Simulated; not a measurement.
**Single-point calculation, with input and output: CmAs (part 1 of 2)**

CmAs (Fm-3m, 2 atoms in the cell), computed with DFT PBE, spin-orbit coupling, plane waves, PAW.

It belongs to a series of runs on one base structure; here: volume × 1.040. Figures and captions count atoms from 1; the log counts them from 0 in places.

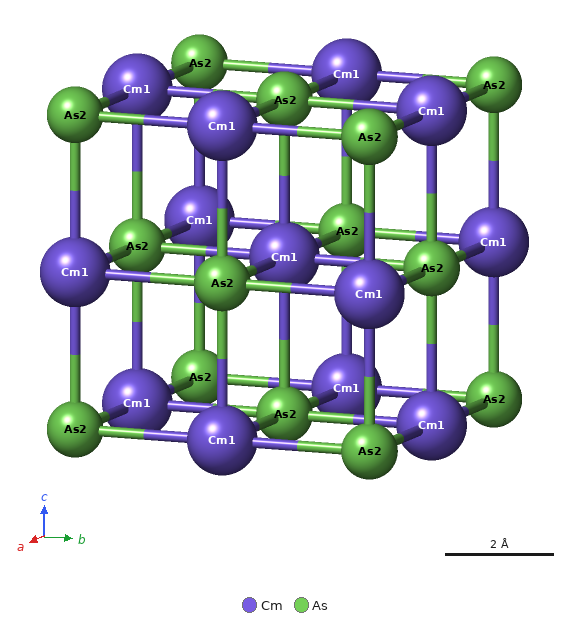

*The structure (ball-and-stick view of the cell 4 times as large as that of the calculation, set on its symmetry axes, seen slightly off an axis; atoms are numbered from 1 in the order of the input).*

Near neighbours in the crystal (not all of them lie inside the picture): Cm has 6 As at 2.98 Å; As has 6 Cm at 2.98 Å.

### Key numbers

| quantity | value |
| --- | --- |
| outcome | converged |
| space group (tolerance 0.01 Å) | Fm-3m (225) |
| electrons treated | 33 |
| free energy | −21165.6462 eV |
| Fermi energy | 12.730 eV |
| gap on the k-point mesh | none (metallic) |
| net moment of the cell | 6.65 μB |
| integrated absolute moment | 6.84 μB |
| pressure | −2.45 GPa |
| largest force (length of the vector) | under 0.001 eV/Å |
| hardware | 4 threads of Arm Neoverse V1, 24 GiB of memory available, shared host |
| wall time | 43 s (CPU time 2.8 min) |
| peak memory | 0.91 GiB |

### Remarks

The electronic state found may not be the lowest one. Warnings of the run: the SCF threshold is looser than advised for the printed stress.

### The input
```yaml
crystal:
  lattice:
    - [0.0, 2.9848970203, 2.9848970203]
    - [2.9848970203, 0.0, 2.9848970203]
    - [2.9848970203, 2.9848970203, 0.0]
  atoms:
    - { symbol: Cm, position: [0.5, 0.5, 0.5], spin: 6.42, spin_axis: [0.0, 0.0, 1.0] }
    - { symbol: As, position: [0.0, 0.0, 0.0] }
basis:
  ecutwfc: 420
  ecutrho_ratio: 4
kpoints:
  mp_grid: { grid: [10, 10, 10] }
hamiltonian:
  xc: pbe
scf:
  occupations: { method: gaussian, width: 0.05 }
output:
  forces: true
  stress: true
  eigenvalues: true
  populations: true
  hubbard: { sites: [{ species: Cm, l: f }] }
  write_density: true
  write_potential: true
  elf: true
  volumetric_format: npy
magnetization:
  noncollinear: true
  spin_orbit: true
```

Command:
```bash
dft run input.yaml --threads 4 --pin off --max-ram 8192MiB --backend cpu --events-out ev --progress --plain --runs-dir out
```

### Output
```
Warning: output.stress: scf.convergence.dr2_threshold = 1e-7 eV (the SCF's general default) is looser than the 2e-10 eV advised for a printed stress (1e-10 eV for each atom of the cell: 2). What an SCF threshold leaves in a stress goes as its square root, and in the free energy as the threshold itself, and one threshold admits the most on a small cell: of the crystals measured, under no hybrid functional and no lock of the moments, on runs that ended without the residual-converged pass, on stresses that held no estimate of that error, the worst erred by over 100 MPa in a component at 1e-7 eV an atom and by under 5 at 1e-10. Set scf.convergence.dr2_threshold to 2e-10 eV or tighter. The threshold is an SCF's pass mark: one that does not reach it within its budget of iterations ends unconverged, or closes short of it on a stop that the run arms, and scf.convergence.dr2_threshold's page says what that costs each kind of run
Cm: projections on atomic orbitals take those of the free atom [Xe 4f14 5d10] 5f7 6s2 6p6 6d1 7s2, of charge +0.00 (hamiltonian.pseudopotentials.projection_atoms); the dataset's partial waves leave at most 2.6e-5 of an orbital's norm unspanned inside its sphere
band count auto-derived: 46, from the close of a first SCF at 42 (N_el = 33.0; filled up to band 33; 42 by the electrons, moments and atoms)
Engine: dft, aarch64-unknown-linux-gnu
Pseudopotentials: kind: paw_fr
Pseudopotential: Cm, paw_fr, valence charge 18, recommended cutoff 420 eV (normal), Cm.paw#standard-fr
Pseudopotential: As, paw_fr, valence charge 15, recommended cutoff 420 eV (normal), As.paw#standard-fr
Functional definition: PBE
  parameter kappa = 0.804
  parameter beta = 0.06672455060314922
  exchange = pbe_x(kappa = kappa, mu = beta*pi^2/3)
  correlation = pbe_c(beta = beta)
Crystal: 2 atoms, lattice volume = 53.189 Å³
Basis set: ecut = 420 eV, 1037 PW (Γ), exchange–correlation on 60×60×60 points (8 copies of the dense FFT grid, shifted against one another)
Bands: 42, of which v1, the nominal top of the filled ones, is band 33 counted from 1 (32 counted from 0)
Symmetry: 8 space group operations + 8 with time reversal
Magnetic group: BNS 139.537 (UNI 1197), of the structure as read, at distance tolerance 3.8e-5 Å
k-points: 102 of 1000 (time reversal used)
Projection manifold: j_resolved (fully-relativistic pseudo-atomic orbitals)
Non-local potential: Cm, projectors of the file, l = 0: 3, l = 1: 4, l = 2: 4, l = 3: 6
Non-local potential: As, projectors of the file, l = 0: 2, l = 1: 4, l = 2: 6, l = 3: 2
PAW form: soft (Blöchl's): semilocal exchange-correlation on the pseudo side does not see the compensation charge
PAW one-centre angular grid: Cm, 590 points (default); XC on 64 Gauss nodes
PAW one-centre angular grid: As, 590 points (default); XC on 64 Gauss nodes
Initial density: superposition of atomic densities (chi_scale 0.1, normalization cell, long waves kept (reshape's long-wave potential 0.00 eV rms))
Starting moments: Σ|m| = 6.42 μB on 1 of 2 sites
Initial wavefunctions: pseudopotential atomic-orbital guess
Functional: x = pbe(κ = 0.804, μ = 0.2195149727645171), c = pbe(β = 0.06672455060314922)
SCF iter   1: F=—  HF=-21165.592816 eV  |F-HF|=—  |Δ(HF+E_count)|=         —  Δρ=1.44e-1  dr2=1.16e1  dr2_m=2.52e0  ethr=3.10e-3  |M|=5.67e0 ∫|m|=5.71e0 μB  |m|>n=0.0e0 m-floor=0.0e0 τ_xc=0.0e0 mc-row=0.0e0  β_m=0.30  ⟨swp⟩=5.8  Hψ=18245  notcnv=0
preconditioner: auto → Kerker (q_TF=auto, 2.520 Å⁻¹)  [metal: Δε(μ)=0.002 eV  Ē_g=6.922 eV  σ=0.050 eV  W_gap=0.02  n_scr=14 (ndim 8)  ℏωp=22.2 eV  f_vac=0.000  D(μ)=3.53/eV (n_scr^D=26)]
spin=Noncollinear: Kerker preconditioning applied to the charge; magnetization (m_x, m_y, m_z) channels mix plain (no charge-response kernel on spin).
SCF iter   2: F=—  HF=-21165.067010 eV  |F-HF|=—  |Δ(HF+E_count)|=   5.26e-1  Δρ=1.74e-1  dr2=5.00e-1  dr2_m=3.70e0  ethr=3.10e-3  |M|=6.48e0 ∫|m|=6.64e0 μB  |m|>n=0.0e0 m-floor=0.0e0 τ_xc=7.7e-3 mc-row=0.0e0  β_m=1.00  ⟨swp⟩=3.0  Hψ=9838  notcnv=0  defer=157
SCF iter   3: F=—  HF=-21163.824579 eV  |F-HF|=—  |Δ(HF+E_count)|=    1.24e0  Δρ=2.71e-2  dr2=2.44e-1  dr2_m=4.87e-2  ethr=1.52e-3  |M|=6.46e0 ∫|m|=6.64e0 μB  |m|>n=3.7e-5 m-floor=3.7e-5 τ_xc=7.1e-3 mc-row=3.7e-5  β_m=1.00  ⟨swp⟩=2.1  Hψ=9242  notcnv=0  defer=156
SCF iter   4: F=—  HF=-21164.492966 eV  |F-HF|=—  |Δ(HF+E_count)|=   6.68e-1  Δρ=1.01e-2  dr2=3.31e-2  dr2_m=1.72e-2  ethr=7.40e-4  |M|=6.51e0 ∫|m|=6.67e0 μB  |m|>n=0.0e0 m-floor=0.0e0 τ_xc=7.7e-3 mc-row=0.0e0  β_m=0.30  ⟨swp⟩=3.0  Hψ=8526  notcnv=0  defer=156
Mixer restart at iter 4: flushing history
spin-set hold released at iteration 4 (site moments contracting): the magnetisation degrees of freedom join the quasi-Newton model from the next iteration; the mixer history was flushed
SCF iter   5: F=—  HF=-21165.089888 eV  |F-HF|=—  |Δ(HF+E_count)|=   5.97e-1  Δρ=1.02e-2  dr2=9.73e-3  dr2_m=1.48e-2  ethr=1.00e-4  |M|=6.56e0 ∫|m|=6.73e0 μB  |m|>n=0.0e0 m-floor=0.0e0 τ_xc=8.3e-3 mc-row=0.0e0  β_m=0.65  ⟨swp⟩=2.5  Hψ=8954  notcnv=0  defer=155
SCF iter   6: F=—  HF=-21165.649324 eV  |F-HF|=—  |Δ(HF+E_count)|=   5.59e-1  Δρ=4.64e-3  dr2=1.02e-2  dr2_m=2.17e-3  ethr=2.95e-5  |M|=6.64e0 ∫|m|=6.82e0 μB  |m|>n=0.0e0 m-floor=0.0e0 τ_xc=9.4e-3 mc-row=0.0e0  β_m=0.60  ⟨swp⟩=3.0  Hψ=10100  notcnv=0  defer=149
SCF iter   7: F=—  HF=-21165.645710 eV  |F-HF|=—  |Δ(HF+E_count)|=   3.61e-3  Δρ=1.53e-3  dr2=3.51e-4  dr2_m=3.00e-4  ethr=2.95e-5  |M|=6.65e0 ∫|m|=6.83e0 μB  |m|>n=0.0e0 m-floor=0.0e0 τ_xc=9.4e-3 mc-row=0.0e0  β_m=0.73  ⟨swp⟩=2.1  Hψ=9135  notcnv=0  defer=144
SCF iter   8: F=—  HF=-21165.646181 eV  |F-HF|=—  |Δ(HF+E_count)|=   4.71e-4  Δρ=4.07e-4  dr2=8.10e-5  dr2_m=2.19e-5  ethr=1.06e-6  |M|=6.65e0 ∫|m|=6.84e0 μB  |m|>n=0.0e0 m-floor=0.0e0 τ_xc=9.4e-3 mc-row=0.0e0  β_m=0.82  ⟨swp⟩=2.0  Hψ=7457  notcnv=0  defer=144
SCF iter   9: F=—  HF=-21165.646215 eV  |F-HF|=—  |Δ(HF+E_count)|=   3.33e-5  Δρ=1.43e-4  dr2=1.80e-5  dr2_m=2.42e-7  ethr=2.46e-7  |M|=6.65e0 ∫|m|=6.84e0 μB  |m|>n=0.0e0 m-floor=0.0e0 τ_xc=9.4e-3 mc-row=0.0e0  β_m=0.78  ⟨swp⟩=2.0  Hψ=7172  notcnv=0  defer=144
SCF iter  10: F=—  HF=-21165.646216 eV  |F-HF|=—  |Δ(HF+E_count)|=   1.04e-6  Δρ=7.16e-5  dr2=2.83e-6  dr2_m=5.82e-7  ethr=5.45e-8  |M|=6.65e0 ∫|m|=6.84e0 μB  |m|>n=0.0e0 m-floor=0.0e0 τ_xc=9.4e-3 mc-row=0.0e0  β_m=0.89  ⟨swp⟩=2.0  Hψ=7305  notcnv=0  defer=144
SCF iter  11: F=—  HF=-21165.646217 eV  |F-HF|=—  |Δ(HF+E_count)|=   1.26e-6  Δρ=1.46e-5  dr2=1.70e-7  dr2_m=6.76e-9  ethr=8.59e-9  |M|=6.65e0 ∫|m|=6.84e0 μB  |m|>n=0.0e0 m-floor=0.0e0 τ_xc=9.4e-3 mc-row=0.0e0  β_m=0.95  ⟨swp⟩=3.0  Hψ=7395  notcnv=0  defer=144
SCF iter  12: F=-21165.646217 eV  HF=-21165.646217 eV  |F-HF|=2.96e-8  |Δ(HF+E_count)|=   8.01e-8  Δρ=7.60e-6  dr2=4.67e-8  dr2_m=9.51e-10  ethr=3.03e-10  |M|=6.65e0 ∫|m|=6.84e0 μB  |m|>n=0.0e0 m-floor=0.0e0 τ_xc=9.4e-3 mc-row=0.0e0  ⟨swp⟩=10.5  Hψ=17429  notcnv=0
SCF 1, on 42 bands, converged in 12 iterations: F = -21165.646217 eV; the run's SCF on all bands comes behind
  greatest PAW one-centre occupation: 0.999 electrons in one spin orbital (limit 2), on the As atom at site 1 (counted from 0), in its partial waves of l = 2
The result of the SCF on 42 bands, without a stress, told ahead of the SCF on all bands, whose result is the run's:
SCF converged after 12 iterations
Magnetization: |M| = 6.6493 μB,  M = (-0.0000, -0.0000, +6.6493) μB
Absolute magnetization: 6.8351 μB (∫|m|, with the PAW one-centre terms)
  site 0: m = (+0.0000, -0.0000, +6.4036) μB, |m| = 6.4036 μB  (R = 1.23 Å)
  site 1: m = (-0.0000, -0.0000, -0.0874) μB, |m| = 0.0874 μB  (R = 1.23 Å)
Free energy (F): -21165.646217 eV
Harris-Foulkes:  -21165.646217 eV  (|F-HF|=2.96e-8)
Internal energy: -21165.645864 eV  (E = F + TS)
E sigma→0 (E₀):  -21165.646040 eV
Entropy (-TS):   -0.000353 eV (-0.177 meV/atom)
Fermi energy:    12.729756 eV
--- Per-component energies (eV) ---
  E_band       = -210.307772
  E_kinetic    = 459.794956
  E_local      = -3505.206226  (includes V_loc(G=0)·N_el)
  E_nonlocal   = 103.550439
  E_hartree    = 1623.537608
  E_xc         = -254.863535
  E_vxc        = -271.225083  (∫ρ·V_xc dr)
  E_paw        = -15847.041162  (= ΣΔE_a)
  E_vpaw       = -244.287231  (= ΣTr[D̂ρ^β])
  E_aug_tail   = 0.000008  (compensation charges beyond the density's cutoff)
  E_ewald      = -3745.417952
  E_smearing   = -0.000353  (= −TS)
  E_closure    = -0.000000  (closes the sum)
  Σ components = -21165.646217   (vs F -21165.646217, Δ=0.00e0)
--- Forces (eV/Å), atoms counted from 1 ---
  atom   1  Cm     0.00000000     0.00000000    -0.00000000
  atom   2  As    -0.00000000    -0.00000000     0.00000000
  max |Σ_I F_I| component: 4.34e-19 eV/Å
--- Band table (eV; the first three rows and the last of 102) ---
  k-point 0: bands = ["-38.8322", "-35.2705", "-22.4235", "-22.4204", "-22.4175", "-22.4141", "-21.7012", "-21.6958", "-21.6937", "-21.6928", "-21.6841", "-21.6827", "-17.2354", "-16.2897", "-6.1455", "-5.1463", "-4.4423", "-3.6788", "1.5359", "1.5806", "9.1916", "9.4936", "9.5303", "9.5429", "10.0550", "10.3248", "10.3906", "11.6907", "11.8053", "11.8864", "13.2859", "13.5367", "13.5520", "13.5672", "13.6049", "13.7199", "13.7347", "13.8043", "14.0857", "14.1993", "14.2939", "14.5906"]
  k-point 1: bands = ["-38.8317", "-35.2698", "-22.4235", "-22.4204", "-22.4175", "-22.4141", "-21.7013", "-21.6958", "-21.6937", "-21.6929", "-21.6842", "-21.6827", "-17.2381", "-16.2928", "-6.1647", "-5.1687", "-4.4683", "-3.7079", "1.6690", "1.7249", "9.1853", "9.4750", "9.5294", "9.5444", "10.0408", "10.3176", "10.3614", "11.3217", "11.5979", "11.7202", "12.3976", "12.7443", "12.8037", "13.3216", "13.6706", "13.8252", "13.8646", "13.9660", "14.0432", "14.1481", "14.3040", "14.4307"]
  k-point 2: bands = ["-38.8305", "-35.2682", "-22.4235", "-22.4204", "-22.4175", "-22.4141", "-21.7014", "-21.6960", "-21.6937", "-21.6931", "-21.6842", "-21.6826", "-17.2451", "-16.3007", "-6.2153", "-5.2248", "-4.5371", "-3.7737", "2.0328", "2.1121", "9.1142", "9.4001", "9.5440", "9.5650", "10.0020", "10.2289", "10.2626", "10.4232", "11.1039", "11.3632", "11.3739", "11.8359", "11.9167", "13.2552", "13.4756", "13.6798", "13.9383", "14.0739", "14.1401", "14.2518", "14.4328", "14.4460"]
```
